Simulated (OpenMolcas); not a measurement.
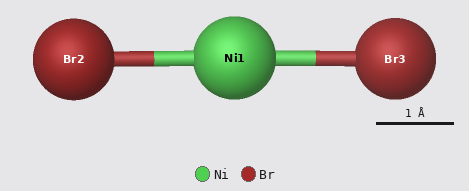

Fig. 1: The structure (ball-and-stick view, seen on its broad side; atoms are numbered from 1 in the order of the input). Sticks mark near contacts. Bond lengths as drawn: Br–Ni 2.10 Å.

NiBr$_{2}$: excited-state calculation (part 1 of 4)

The run: excited-state calculation of NiBr$_{2}$, multiplicity 3. Method and program: MC-PDFT (tBLYP)/ANO-RCC-VDZP, DKH2 (OpenMolcas 26.06).

The geometry comes from this level: GFN2-xTB.

## Input file
```
* Br2Ni MC-PDFT

&GATEWAY
 BASISSET
 Ni.ANO-RCC-VDZP....
 Ni1 -0.008750 -0.005050 0.000100 angstrom
 End of Basis
 BASISSET
 Br.ANO-RCC-VDZP....
 Br2 -0.011380 -0.016910 2.098570 angstrom
 Br3 0.020120 0.021960 -2.098660 angstrom
 End of Basis
 RICD

&SEWARD
 RELATIVISTIC = R02E00

&RASSCF
 FILEORB = $CurrDir/step2.RasOrb
 SPIN = 3
 NACTEL = 14 0 0
 INACTIVE = 42
 RAS2 = 8
 CIROOT = 5 5 1
 ORBLISTING = Nothing

&MCPDFT
 KSDFT = T:BLYP
```

Machine: 1 thread of Arm Neoverse V1, 24 GiB of memory available, shared host.

Launched with:
```bash
export MOLCAS_MEM=1860
pymolcas step6.input > step6.log
```

## Log
```
--- Start Module: gateway ---

                                              &GATEWAY

                       available to each process: 1.9 GB of memory, 1 thread

++    Symmetry information:
      ---------------------

                    Character Table for C1

                             E
                    a        1  x, y, xy, Rz, z, xz, Ry, yz, Rx, I
--

++    Basis set information:
      ----------------------

      Basis set label: NI.ANO-RCC...5S4P2D1F.

      Electronic valence basis set:
      ------------------
      Associated Effective Charge  28.000000 au
      Associated Actual Charge     28.000000 au
      Nuclear Model: Point charge

      Shell  nPrim  nBasis  Cartesian Spherical Contaminant
         s      21       5        X
         p      15       4        X
         d      10       2                 X
         f       6       1                 X

      Basis set label: BR.ANO-RCC...5S4P2D.

      Electronic valence basis set:
      ------------------
      Associated Effective Charge  35.000000 au
      Associated Actual Charge     35.000000 au
      Nuclear Model: Point charge

      Shell  nPrim  nBasis  Cartesian Spherical Contaminant
         s      20       5        X
         p      17       4        X
         d      11       2                 X
--

++    Molecular structure info:
      -------------------------

                    ************************************************
                    **** Cartesian Coordinates / bohr, angstrom ****
                    ************************************************

     Center  Label                x              y              z                     x              y              z
        1      NI1             -0.016535      -0.009543       0.000189             -0.008750      -0.005050       0.000100
        2      BR2             -0.021505      -0.031955       3.965723             -0.011380      -0.016910       2.098570
        3      BR3              0.038021       0.041498      -3.965893              0.020120       0.021960      -2.098660

                    ***************************************
                    *    InterNuclear Distances / bohr    *
                    ***************************************

               1 NI1           2 BR2           3 BR3
    1 NI1      0.000000
    2 BR2      3.965600        0.000000
    3 BR3      3.966785        7.932179        0.000000

                    *******************************************
                    *    InterNuclear Distances / angstrom    *
                    *******************************************

               1 NI1           2 BR2           3 BR3
    1 NI1      0.000000
    2 BR2      2.098505        0.000000
    3 BR3      2.099132        4.197528        0.000000
--

            Nuclear Potential Energy            648.61095784 au

--- Stop Module: gateway /rc=_RC_ALL_IS_WELL_ ---
--- Module gateway spent 5 seconds ---

--- Start Module: seward ---

                                              &SEWARD

                       available to each process: 1.9 GB of memory, 1 thread

               SEWARD will generate:
                  Multipole Moment integrals up to order  2
                  Kinetic Energy integrals
                  Nuclear Attraction integrals (point charge)
                  One-Electron Hamiltonian integrals
                  Velocity integrals
                  Relativistic Douglas-Kroll-Hess integrals:
                    - Parametrization         : EXP
                    - DKH order of Hamiltonian: 2
                    - DKH order of Properties : 0
                         - multipole moment operators
                         - electric potential operators
                         - contact operators
                  Orbital angular momentum around (  0.0016   0.0009  -0.0000 )
                  Velocity quadrupole around (  0.0016   0.0009  -0.0000 )
                  Atomic mean-field integrals
                  RI decomposed two-electron repulsion integrals stored Cholesky style
                   - acCD auxiliary basis
                   - CD Threshold:   1.00E-04

                   Integrals are discarded if absolute value <: 1.00E-14
                   Integral cutoff threshold is set to       <: 1.00E-16

            Nuclear Potential Energy            648.61095784 au

      Basis set specifications :
      Symmetry species         a
      Basis functions           88

--- Stop Module: seward /rc=_RC_ALL_IS_WELL_ ---
--- Module seward spent 4 seconds ---

--- Start Module: rasscf ---

                                              &RASSCF

                       available to each process: 1.9 GB of memory, 1 thread

      Header of the ONEINT file:
      --------------------------

      OrdInt status: non-squared

      Cartesian coordinates in angstrom:
      -----------------------------------------------------
      No.  Label        X            Y            Z
      -----------------------------------------------------
       1   NI1       -0.00875000  -0.00505000   0.00010000
       2   BR2       -0.01138000  -0.01691000   2.09857000
       3   BR3        0.02012000   0.02196000  -2.09866000
      -----------------------------------------------------
      Nuclear repulsion energy =  648.61095784

++    Wave function specifications:
      -----------------------------

      Number of closed shell electrons          84
      Number of electrons in active shells      14
      Max number of holes in RAS1 space          0
      Max nr of electrons in RAS3 space          0
      Number of inactive orbitals               42
      Number of active orbitals                  8
      Number of secondary orbitals              38
      Spin quantum number                      1.0
      State symmetry                             1
--

++    Orbital specifications:
      -----------------------

      Symmetry species                           1
                                                 a
      Frozen orbitals                            0
      Inactive orbitals                         42
      Active orbitals                            8
      RAS1 orbitals                              0
      RAS2 orbitals                              8
      RAS3 orbitals                              0
      Secondary orbitals                        38
      Deleted orbitals                           0
      Number of basis functions                 88
--

++    CI expansion specifications:
      ----------------------------

      Number of CSFs                            28
      Number of determinants                    28
      Number of root(s) required                 5
      Root chosen for geometry opt.              5
      CI roots used                              1     2     3     4     5
      weights                                0.200 0.200 0.200 0.200 0.200
      highest root included in the CI            5
      max. size of the explicit Hamiltonian     28
--

++    Optimization specifications:
      ----------------------------

      RASSCF algorithm: LK RI/DF
      Maximum number of macro iterations       200
      Maximum number of SX iterations          100
      Threshold for RASSCF energy            1.000E-08
      Threshold for max MO rotation          1.000E-01
      Threshold for max BLB element          1.000E-04
      Level shift parameter                  5.000E-01
      Make Quasi-Newton update
--

      The MO-coefficients are taken from the file:
      step2.RasOrb
      Title: RASSCF average (pseudo-natural) orbitals

      Total molecular charge    0.00

      ************************************************************************************************************************
      *                                            Wave function control section                                             *
      ************************************************************************************************************************

                                         RASSCF iterations: Energy and convergence statistics
                                         ----------------------------------------------------

          iter iter root      energy       change     param      element    value   shift minimum  type update hh:mm:ss
 Nr of preliminary CI iterations:   1
      Total energies have been shifted. Add                -6000.00 au
        1   1    8    0  -727.80907882    0.00E+00  -4.23E-03   40  66 1 -1.46E-05   0.73   0.00    SX    NO    0:00:00
        2   1    8    0  -727.80907884   -2.18E-08* -2.45E-03   40  66 1 -1.06E-05   0.73   0.00    SX    NO    0:00:00
        3   1    7    0  -727.80907885   -6.46E-09  -1.42E-03   40  66 1 -7.02E-06   0.73   0.00    SX    NO    0:00:00
        4   1    7    0  -727.80907885   -2.15E-09  -8.21E-04   40  66 1 -4.64E-06   0.73   0.00    SX    NO    0:00:00
      Convergence after  4 iterations
        5   1    7    0  -727.80907885   -6.15E-10  -8.21E-04   42  52 1  3.32E-06   0.73   0.00    SX    NO    0:00:00

      ************************************************************************************************************************
                                                      Wave function printout:
                       occupation of active orbitals, and spin coupling of open shells (u,d: Spin up or down)
      ************************************************************************************************************************

      Note: transformation to natural orbitals
      has been made, which may change the order of the CSFs.

      printout of CI-coefficients larger than  0.05 for root  1
      energy=   -6727.812276
      conf/sym  11111111     Coeff  Weight
             1  222222uu  -0.93596 0.87602
             6  2222uu22   0.35185 0.12380

      printout of CI-coefficients larger than  0.05 for root  2
      energy=   -6727.810505
      conf/sym  11111111     Coeff  Weight
             2  22222u2u  -0.49836 0.24836
             5  2222u2u2  -0.49819 0.24819
             7  222u222u   0.70947 0.50335

      printout of CI-coefficients larger than  0.05 for root  3
      energy=   -6727.810504
      conf/sym  11111111     Coeff  Weight
             3  2222u22u  -0.49846 0.24846
             4  22222uu2   0.49830 0.24830
             8  222u22u2   0.70932 0.50314

      printout of CI-coefficients larger than  0.05 for root  4
      energy=   -6727.806055
      conf/sym  11111111     Coeff  Weight
            10  222uu222   0.99990 0.99981

      printout of CI-coefficients larger than  0.05 for root  5
      energy=   -6727.806055
      conf/sym  11111111     Coeff  Weight
             9  222u2u22  -0.99990 0.99981

      Natural orbitals and occupation numbers for root  1
      sym 1:   2.000000   1.999821   1.999821   2.000000   1.876202   1.876202   1.123977   1.123977

      Natural orbitals and occupation numbers for root  2
      sym 1:   1.999905   1.999905   2.000000   1.248292   1.751804   2.000000   1.751804   1.248292

      Natural orbitals and occupation numbers for root  3
      sym 1:   1.999905   2.000000   1.999905   1.248561   1.751535   2.000000   1.248561   1.751535

      Natural orbitals and occupation numbers for root  4
      sym 1:   2.000000   1.999999   1.999999   1.000002   1.000002   2.000000   1.999999   1.999999

      Natural orbitals and occupation numbers for root  5
      sym 1:   2.000000   1.999999   1.999999   1.000002   2.000000   1.000002   1.999999   1.999999

      ************************************************************************************************************************
      *                                                    Final results                                                     *
      ************************************************************************************************************************

++    Final optimization conditions:
      ------------------------------

      Average CI energy                           -6727.80907885
      RASSCF energy for state  5                  -6727.80605471
      Super-CI energy                                -0.00000000
      RASSCF energy change                           -0.00000000
      Max change in MO coefficients              -8.423E-04
      Max non-diagonal density matrix element    -8.213E-04
      Maximum BLB matrix element                  3.322E-06
      (orbital pair  42,  52 in symmetry   1)
      Norm of electronic gradient            1.701E-01
--

      Final state energy(ies):
      ------------------------

::    RASSCF root number  1 Total energy:  -6727.81227583
::    RASSCF root number  2 Total energy:  -6727.81050529
::    RASSCF root number  3 Total energy:  -6727.81050372
::    RASSCF root number  4 Total energy:  -6727.80605471
::    RASSCF root number  5 Total energy:  -6727.80605471
      Von Neumann Entropy (Root   1) =  1.10768

      Mulliken population analysis for root number:  1
      -----------------------------------------------

++    Molecular charges:
      ------------------

      Mulliken charges per centre
      ---------------------------

                NI1     BR2     BR3
      Total   27.1680 35.4159 35.4161

      N-E      0.8320 -0.4159 -0.4161

      Total electronic charge=   98.000000

      Total            charge=   -0.000000
--

      Expectation values of various properties for root number:  1
      -----------------------------------------------------------

++    Molecular properties:
      ---------------------

      Charge (e):
                      =   -0.0000
      Dipole Moment (debye):
      Origin of the operator (angstrom)=    0.0008    0.0005   -0.0000
                   X= -4.5005E-02               Y= -2.5994E-02               Z=  2.4920E-03           Total=  5.2033E-02
      Quadrupole Moment (debye*angstrom):
      Origin of the operator (angstrom)=    0.0008    0.0005   -0.0000
                  XX= -5.1401E+01              XY= -1.1922E-04              XZ=  6.0770E-02              YY= -5.1402E+01
                  YZ=  7.4971E-02              ZZ= -5.9495E+01
      In traceless form (debye*angstrom)
                  XX=  4.0475E+00              XY= -1.7882E-04              XZ=  9.1156E-02              YY=  4.0463E+00
                  YZ=  1.1246E-01              ZZ= -8.0938E+00
--

      Mulliken spin population analysis for root number:  1
      ---------------------------------------------------

++    Molecular charges:
      ------------------

      Mulliken spin population per centre
      ---------------------------

                NI1     BR2     BR3
      Total    1.9251  0.0375  0.0374

      Total electronic spin=    2.000000
--

      LoProp population analysis for root number:  1
      -----------------------------------------------

++    LoProp analysis:
      ----------------

++    Static properties:
      ------------------

      LoProp Charges per center

                   NI1      BR2      BR3
      Nuclear     28.0000  35.0000  35.0000
      Electronic -26.6957 -35.6521 -35.6522

      Total        1.3043  -0.6521  -0.6522
--

      Natural Bond Order analysis for root number:  1
```

Run time: the OpenMolcas run behind this (3 atoms in its input) took 19 s of wall time on one thread of Arm Neoverse V1. The machine was shared with other jobs, which can slow a run.
